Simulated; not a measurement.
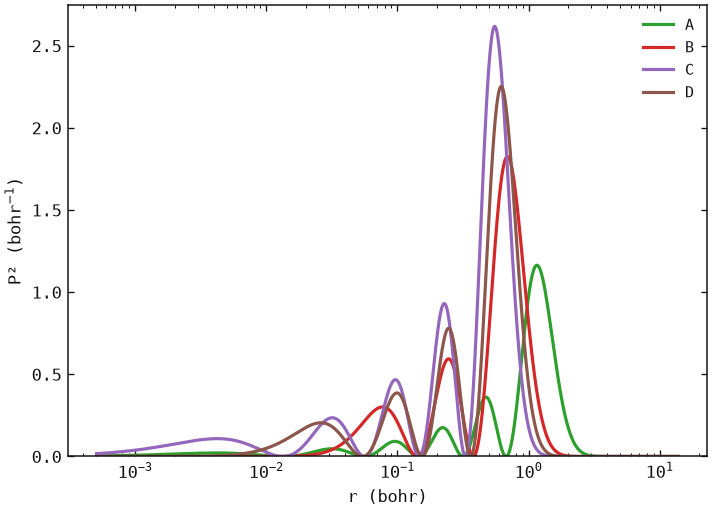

System: Es with charge +1.5, configuration [Rn] 5f10.5 7p1. Theory: scalar-relativistic Kohn-Sham, PBEsol, spin-unpolarised, spherical densities, point nucleus (computed with the in-house radial solver).

The plot shows the radial probability densities P² of 6s, 5p, 5d and 5s.

Question: Which curve belongs to which orbital?

Answer: A is 6s; B is 5d; C is 5s; D is 5p. 5s: outer maximum at 0.552 bohr, ⟨r⟩ = 0.577 bohr, 4 nodes, eigenvalue −435.3 eV; 5p: outer maximum at 0.619 bohr, ⟨r⟩ = 0.655 bohr, 3 nodes, eigenvalue −287.6 eV; 5d: outer maximum at 0.690 bohr, ⟨r⟩ = 0.757 bohr, 2 nodes, eigenvalue −147.0 eV; 6s: outer maximum at 1.16 bohr, ⟨r⟩ = 1.27 bohr, 5 nodes, eigenvalue −73.2 eV.

Time and hardware: the run behind this took 0.27 s (wall time) on one thread (processor not recorded).
